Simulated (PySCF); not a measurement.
# BeCl⁻: the SCF solver's settings, part 3 of 3

PySCF 2.14.0; each run moves one setting of the base script, with the edits that it forces. Earlier steps stand in the parts before.

### 6 Second-order solver on

Run 4 changes second-order solver: off → on.

Contents of input.py:

```python
from pyscf import gto, scf

mol = gto.M(
    atom='Be 0 0 0; Cl 0 0 2.171',
    basis='aug-cc-pvdz',
    charge=-1,
    spin=0,
    verbose=4,
)
mf = scf.RHF(mol)
mf = mf.density_fit(auxbasis='def2-universal-jkfit')
mf = mf.newton()
mf.kernel()
mf.analyze()
print('orbital energies (hartree):', mf.mo_energy[..., max(0, mol.nelec[1]-3):mol.nelec[0]+3].round(4))
```

Command:

```
OMP_NUM_THREADS=1 python input.py
```

Log:

```text
[... 20 set-up lines left out, the same as in an earlier log ...]
******** <class 'pyscf.soscf.newton_ah.SecondOrderDFRHF'> ********
method = SecondOrderDFRHF
[... 11 set-up lines left out, the same as in an earlier log ...]
******** <class 'pyscf.df.df_jk.DFRHF'> Newton solver flags ********
SCF tol = 1e-09
conv_tol_grad = None
max. SCF cycles = 50
[... 1 set-up line left out, the same as in an earlier log ...]
max_cycle_inner = 12
max_stepsize = 0.05
ah_start_tol = 1e+09
ah_level_shift = 0
ah_conv_tol = 1e-12
ah_lindep = 1e-14
ah_start_cycle = 1
ah_max_cycle = 40
ah_grad_trust_region = 2.5
kf_interval = 4
kf_trust_region = 5
canonicalization = True
Set conv_tol_grad to 3.16228e-05
[... 3 set-up lines left out, the same as in an earlier log ...]
  HOMO = -0.197253567664819  LUMO = 0.0191475878965228  gap/eV = 5.88858
Initial guess E= -474.129156477889  |g|= 0.286672
macro= 0  E= -474.178379966983  delta_E= -0.0492235  |g|= 0.0495555  3 KF 10 JK
macro= 1  E= -474.17854542014  delta_E= -0.000165453  |g|= 3.70286e-05  3 KF 11 JK
macro= 2  E= -474.17854542014  delta_E= -4.54747e-13  |g|= 4.85251e-06  1 KF 2 JK
Canonicalize SCF orbitals
macro X = 3  E=-474.17854542014  |g|= 4.85251e-06  total 8 KF 27 JK
converged SCF energy = -474.17854542014
**** SCF Summaries ****
Total Energy =                        -474.178545420140381
Nuclear Repulsion Energy =              16.574873488051594
One-electron Energy =                 -692.250935290086204
Two-electron Energy =                  201.497516381894201
Two-electron Coulomb Energy =          231.914212093293287
DFT Exchange-Correlation Energy =      -30.416695711399086
HOMO-LUMO gap [eV] =                     5.888575379153730
**** MO energy ****
MO #1   energy= -104.612077139504  occ= 2
MO #2   energy= -10.337639374763   occ= 2
MO #3   energy= -7.80394010770541  occ= 2
MO #4   energy= -7.80294573277655  occ= 2
MO #5   energy= -7.80294573277653  occ= 2
MO #6   energy= -4.53377190468353  occ= 2
MO #7   energy= -0.853637785780109 occ= 2
MO #8   energy= -0.308710235149775 occ= 2
MO #9   energy= -0.25609183811322  occ= 2
MO #10  energy= -0.256091838113217 occ= 2
MO #11  energy= -0.060099573783458 occ= 2
MO #12  energy= 0.105761532884865  occ= 0
MO #13  energy= 0.105761532884866  occ= 0
MO #14  energy= 0.109370367395507  occ= 0
MO #15  energy= 0.171555138669167  occ= 0
MO #16  energy= 0.253124005738116  occ= 0
MO #17  energy= 0.25312400573812   occ= 0
MO #18  energy= 0.25737428610666   occ= 0
MO #19  energy= 0.293160889625031  occ= 0
MO #20  energy= 0.293160889625034  occ= 0
MO #21  energy= 0.324478099257022  occ= 0
MO #22  energy= 0.384055114808342  occ= 0
MO #23  energy= 0.384055114808342  occ= 0
MO #24  energy= 0.427314135231227  occ= 0
MO #25  energy= 0.441744016713874  occ= 0
MO #26  energy= 0.44174401671388   occ= 0
MO #27  energy= 0.498653085642711  occ= 0
MO #28  energy= 0.547417911630739  occ= 0
MO #29  energy= 0.559211346224728  occ= 0
MO #30  energy= 0.559211346224736  occ= 0
MO #31  energy= 0.688916340157026  occ= 0
MO #32  energy= 0.68891634015703   occ= 0
MO #33  energy= 0.718285833893968  occ= 0
MO #34  energy= 0.760214654815666  occ= 0
MO #35  energy= 0.760214654815669  occ= 0
MO #36  energy= 0.922601759778407  occ= 0
MO #37  energy= 0.9863740851309    occ= 0
MO #38  energy= 0.9863740851309    occ= 0
MO #39  energy= 1.05755660507856   occ= 0
MO #40  energy= 1.05755660507857   occ= 0
MO #41  energy= 1.15155149300313   occ= 0
MO #42  energy= 1.17065715204788   occ= 0
MO #43  energy= 1.17065715204789   occ= 0
MO #44  energy= 1.33553991355198   occ= 0
MO #45  energy= 1.61803951196767   occ= 0
MO #46  energy= 1.61803951196768   occ= 0
MO #47  energy= 1.65069282285702   occ= 0
MO #48  energy= 1.69478610204241   occ= 0
MO #49  energy= 1.69478610204241   occ= 0
MO #50  energy= 1.74800429540749   occ= 0
 ** Mulliken pop on meta-lowdin orthogonal AOs  **
 ** Mulliken pop  **
pop of  0 Be 1s           1.99999
pop of  0 Be 2s           1.76192
pop of  0 Be 3s           0.02809
pop of  0 Be 4s           0.10630
pop of  0 Be 2px          0.00733
pop of  0 Be 2py          0.00733
pop of  0 Be 2pz          0.13750
pop of  0 Be 3px          0.00006
pop of  0 Be 3py          0.00006
pop of  0 Be 3pz          0.00826
pop of  0 Be 4px          0.00001
pop of  0 Be 4py          0.00001
pop of  0 Be 4pz          0.00979
pop of  0 Be 3dxy         0.00000
pop of  0 Be 3dyz         0.00100
pop of  0 Be 3dz^2        0.00189
pop of  0 Be 3dxz         0.00100
pop of  0 Be 3dx2-y2      0.00000
pop of  0 Be 4dxy         0.00000
pop of  0 Be 4dyz         0.00002
pop of  0 Be 4dz^2        0.00082
pop of  0 Be 4dxz         0.00002
pop of  0 Be 4dx2-y2      0.00000
pop of  1 Cl 1s           2.00000
pop of  1 Cl 2s           1.99998
pop of  1 Cl 3s           1.98482
pop of  1 Cl 4s           0.01891
pop of  1 Cl 5s           0.00211
pop of  1 Cl 2px          2.00000
pop of  1 Cl 2py          2.00000
pop of  1 Cl 2pz          2.00000
pop of  1 Cl 3px          1.98358
pop of  1 Cl 3py          1.98358
pop of  1 Cl 3pz          1.89805
pop of  1 Cl 4px          0.00655
pop of  1 Cl 4py          0.00655
pop of  1 Cl 4pz          0.01386
pop of  1 Cl 5px          0.00001
pop of  1 Cl 5py          0.00001
pop of  1 Cl 5pz          0.01531
pop of  1 Cl 3dxy         0.00000
pop of  1 Cl 3dyz         0.00089
pop of  1 Cl 3dz^2        0.00750
pop of  1 Cl 3dxz         0.00089
pop of  1 Cl 3dx2-y2      0.00000
pop of  1 Cl 4dxy         0.00000
pop of  1 Cl 4dyz         0.00054
pop of  1 Cl 4dz^2        0.00490
pop of  1 Cl 4dxz         0.00054
pop of  1 Cl 4dx2-y2      0.00000
 ** Mulliken atomic charges  **
charge of    0Be =     -0.07142
charge of    1Cl =     -0.92858

WARN: System has nonzero charge -1; the dipole moment is origin-dependent.
Location of origin: [0. 0. 0.]

Dipole moment(X, Y, Z, Debye): -0.00000,  0.00000, -1.91062
orbital energies (hartree): [-0.2561 -0.2561 -0.0601  0.1058  0.1058  0.1094]
```

Wall time 1.1 s (1 thread of Arm Neoverse V1, shared host).

Result: E(SCF) = -474.178545 Eh (no change), 3 macro-iterations.

### 7 Smearing width 0.001 hartree

Run 5 changes smearing width: none → 0.001 hartree.

Contents of input.py:

```python
from pyscf import gto, scf

mol = gto.M(
    atom='Be 0 0 0; Cl 0 0 2.171',
    basis='aug-cc-pvdz',
    charge=-1,
    spin=0,
    verbose=4,
)
mf = scf.RHF(mol)
mf = mf.density_fit(auxbasis='def2-universal-jkfit')
mf = scf.addons.smearing_(mf, sigma=0.001, method='fermi')
mf.kernel()
mf.analyze()
print('orbital energies (hartree):', mf.mo_energy[..., max(0, mol.nelec[1]-3):mol.nelec[0]+3].round(4))
```

Command:

```
OMP_NUM_THREADS=1 python input.py
```

Log:

```text
[... 37 set-up lines left out, the same as in an earlier log ...]
init E= -474.066362041821
    sigma = 0.001  Optimized mu = -0.0942743180388  entropy = -0
    Total E(T) = -474.129156477889  Free energy = -474.129156477889  E0 = -474.129156477889
cycle= 1 E= -474.129156477889  delta_E= -0.0628  |g|= 0.28  |ddm|= 0.975
    sigma = 0.001  Optimized mu = 0.0225690486589  entropy = -0
    Total E(T) = -474.170208900215  Free energy = -474.170208900215  E0 = -474.170208900215
cycle= 2 E= -474.170208900215  delta_E= -0.0411  |g|= 0.162  |ddm|= 0.744
    sigma = 0.001  Optimized mu = 0.0476796044625  entropy = -0
    Total E(T) = -474.17690566433  Free energy = -474.17690566433  E0 = -474.17690566433
cycle= 3 E= -474.17690566433  delta_E= -0.0067  |g|= 0.0231  |ddm|= 0.232
    sigma = 0.001  Optimized mu = 0.0276158245731  entropy = -0
    Total E(T) = -474.178401412236  Free energy = -474.178401412236  E0 = -474.178401412236
cycle= 4 E= -474.178401412236  delta_E= -0.0015  |g|= 0.00511  |ddm|= 0.214
    sigma = 0.001  Optimized mu = 0.0260965628869  entropy = -0
    Total E(T) = -474.178535335568  Free energy = -474.178535335568  E0 = -474.178535335568
cycle= 5 E= -474.178535335568  delta_E= -0.000134  |g|= 0.00189  |ddm|= 0.0631
    sigma = 0.001  Optimized mu = 0.0253125036609  entropy = -0
    Total E(T) = -474.178544592666  Free energy = -474.178544592666  E0 = -474.178544592666
cycle= 6 E= -474.178544592666  delta_E= -9.26e-06  |g|= 0.00051  |ddm|= 0.0149
    sigma = 0.001  Optimized mu = 0.0252176133897  entropy = -0
    Total E(T) = -474.178545383578  Free energy = -474.178545383578  E0 = -474.178545383578
cycle= 7 E= -474.178545383578  delta_E= -7.91e-07  |g|= 0.000107  |ddm|= 0.00541
    sigma = 0.001  Optimized mu = 0.0251475471408  entropy = -0
    Total E(T) = -474.178545419375  Free energy = -474.178545419375  E0 = -474.178545419375
cycle= 8 E= -474.178545419375  delta_E= -3.58e-08  |g|= 1.63e-05  |ddm|= 0.00126
    sigma = 0.001  Optimized mu = 0.0251445402842  entropy = -0
    Total E(T) = -474.178545420115  Free energy = -474.178545420115  E0 = -474.178545420115
cycle= 9 E= -474.178545420115  delta_E= -7.4e-10  |g|= 2.32e-06  |ddm|= 0.000154
    sigma = 0.001  Optimized mu = 0.0251449172151  entropy = -0
    Total E(T) = -474.178545420139  Free energy = -474.178545420139  E0 = -474.178545420139
Extra cycle  E= -474.178545420139  delta_E= -2.43e-11  |g|= 9.59e-07  |ddm|= 1.74e-05
converged SCF energy = -474.178545420139
**** SCF Summaries ****
Total Energy =                        -474.178545420139130
One-electron Energy =                 -692.250924705477019
Two-electron Energy =                  201.497505797286266
Two-electron Coulomb Energy =          231.914200136662913
DFT Exchange-Correlation Energy =      -30.416694339376647
**** MO energy ****
MO #1   energy= -104.612077565761  occ= 2
MO #2   energy= -10.3376395183259  occ= 2
MO #3   energy= -7.80394024354994  occ= 2
MO #4   energy= -7.80294588038849  occ= 2
MO #5   energy= -7.80294588038849  occ= 2
MO #6   energy= -4.53377333233533  occ= 2
MO #7   energy= -0.853638022575263 occ= 2
MO #8   energy= -0.308710467851721 occ= 2
MO #9   energy= -0.25609196973657  occ= 2
MO #10  energy= -0.256091969736568 occ= 2
MO #11  energy= -0.0600998790929597 occ= 2
MO #12  energy= 0.105761519667459  occ= 0
MO #13  energy= 0.10576151966746   occ= 0
MO #14  energy= 0.109370293152868  occ= 0
MO #15  energy= 0.17155515342274   occ= 0
MO #16  energy= 0.253123554709475  occ= 0
MO #17  energy= 0.253123554709478  occ= 0
MO #18  energy= 0.257374203816571  occ= 0
MO #19  energy= 0.293160879306685  occ= 0
MO #20  energy= 0.293160879306688  occ= 0
MO #21  energy= 0.324477759335056  occ= 0
MO #22  energy= 0.384054929917084  occ= 0
MO #23  energy= 0.384054929917087  occ= 0
MO #24  energy= 0.427313964128674  occ= 0
MO #25  energy= 0.44174369416854   occ= 0
MO #26  energy= 0.441743694168541  occ= 0
MO #27  energy= 0.498652823352649  occ= 0
MO #28  energy= 0.547417282627316  occ= 0
MO #29  energy= 0.559210802142227  occ= 0
MO #30  energy= 0.559210802142239  occ= 0
MO #31  energy= 0.688916227086471  occ= 0
MO #32  energy= 0.688916227086472  occ= 0
MO #33  energy= 0.718285450887742  occ= 0
MO #34  energy= 0.760214395178639  occ= 0
MO #35  energy= 0.76021439517864   occ= 0
MO #36  energy= 0.922601387044075  occ= 0
MO #37  energy= 0.9863734757458    occ= 0
MO #38  energy= 0.986373475745807  occ= 0
MO #39  energy= 1.057556029384     occ= 0
MO #40  energy= 1.05755602938401   occ= 0
MO #41  energy= 1.15155084626753   occ= 0
MO #42  energy= 1.17065687959235   occ= 0
MO #43  energy= 1.17065687959237   occ= 0
MO #44  energy= 1.3355397428128    occ= 0
MO #45  energy= 1.61803935741647   occ= 0
MO #46  energy= 1.61803935741648   occ= 0
MO #47  energy= 1.65069249083944   occ= 0
MO #48  energy= 1.69478592053854   occ= 0
MO #49  energy= 1.69478592053856   occ= 0
MO #50  energy= 1.74800405164218   occ= 0
 ** Mulliken pop on meta-lowdin orthogonal AOs  **
 ** Mulliken pop  **
pop of  0 Be 1s           1.99999
pop of  0 Be 2s           1.76192
pop of  0 Be 3s           0.02809
pop of  0 Be 4s           0.10631
pop of  0 Be 2px          0.00733
pop of  0 Be 2py          0.00733
pop of  0 Be 2pz          0.13750
pop of  0 Be 3px          0.00006
pop of  0 Be 3py          0.00006
pop of  0 Be 3pz          0.00826
pop of  0 Be 4px          0.00001
pop of  0 Be 4py          0.00001
pop of  0 Be 4pz          0.00979
pop of  0 Be 3dxy         0.00000
pop of  0 Be 3dyz         0.00100
pop of  0 Be 3dz^2        0.00189
pop of  0 Be 3dxz         0.00100
pop of  0 Be 3dx2-y2      0.00000
pop of  0 Be 4dxy         0.00000
pop of  0 Be 4dyz         0.00002
pop of  0 Be 4dz^2        0.00082
pop of  0 Be 4dxz         0.00002
pop of  0 Be 4dx2-y2      0.00000
pop of  1 Cl 1s           2.00000
pop of  1 Cl 2s           1.99998
pop of  1 Cl 3s           1.98482
pop of  1 Cl 4s           0.01891
pop of  1 Cl 5s           0.00211
pop of  1 Cl 2px          2.00000
pop of  1 Cl 2py          2.00000
pop of  1 Cl 2pz          2.00000
pop of  1 Cl 3px          1.98358
pop of  1 Cl 3py          1.98358
pop of  1 Cl 3pz          1.89805
pop of  1 Cl 4px          0.00655
pop of  1 Cl 4py          0.00655
pop of  1 Cl 4pz          0.01386
pop of  1 Cl 5px          0.00001
pop of  1 Cl 5py          0.00001
pop of  1 Cl 5pz          0.01531
pop of  1 Cl 3dxy         0.00000
pop of  1 Cl 3dyz         0.00089
pop of  1 Cl 3dz^2        0.00750
pop of  1 Cl 3dxz         0.00089
pop of  1 Cl 3dx2-y2      0.00000
pop of  1 Cl 4dxy         0.00000
pop of  1 Cl 4dyz         0.00054
pop of  1 Cl 4dz^2        0.00490
pop of  1 Cl 4dxz         0.00054
pop of  1 Cl 4dx2-y2      0.00000
 ** Mulliken atomic charges  **
charge of    0Be =     -0.07142
charge of    1Cl =     -0.92858

WARN: System has nonzero charge -1; the dipole moment is origin-dependent.
Location of origin: [0. 0. 0.]

Dipole moment(X, Y, Z, Debye):  0.00000,  0.00000, -1.91063
orbital energies (hartree): [-0.2561 -0.2561 -0.0601  0.1058  0.1058  0.1094]
```

Run time: 1.2 s. Hardware: 1 thread of Arm Neoverse V1, shared host.

Result: E(SCF) = -474.178545 Eh (no change), 9 cycles.

The energy is that at the smeared occupations, without the entropy term.

### 8 Comparison

What follows sums up all 3 parts.

| run | E(SCF) (hartree) | from base (eV) | cycles | gap (eV) |
| --- | --- | --- | --- | --- |
| base | -474.178545 | 0 | 9 | 4.51 |
| smearing width 0.01 hartree | -474.178408 | +0.0037 | 10 | n/a |
| point-group symmetry on | -474.178545 | 0.0000 | 9 | 4.51 |
| damping 0.8 | -474.178545 | 0.0000 | 15 | 4.51 |
| second-order solver on | -474.178545 | 0.0000 | 3 macro | 4.51 |
| smearing width 0.001 hartree | -474.178545 | 0.0000 | 9 | n/a |

Wall time on 1 thread of Arm Neoverse V1, shared host, start-up included: base 1 s; smearing width 0.01 hartree 0.87 s; point-group symmetry on 1 s; damping 0.8 0.98 s; second-order solver on 1.1 s; smearing width 0.001 hartree 1.2 s.

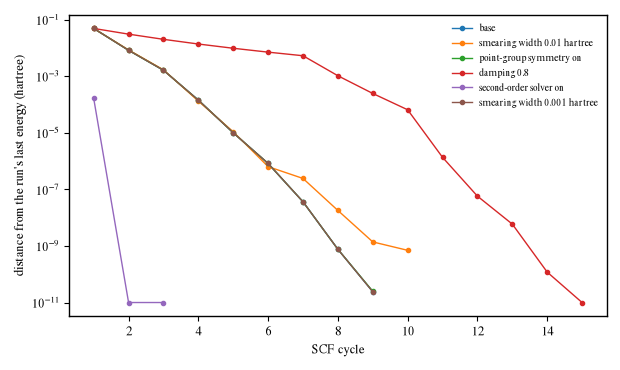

Convergence of the SCF energy, run by run.

What this shows: With point-group symmetry on or damping 0.8 or second-order solver on or smearing width 0.001 hartree the SCF ends at the base energy. The base needs 9 cycles and the run with damping 0.8 needs 15.
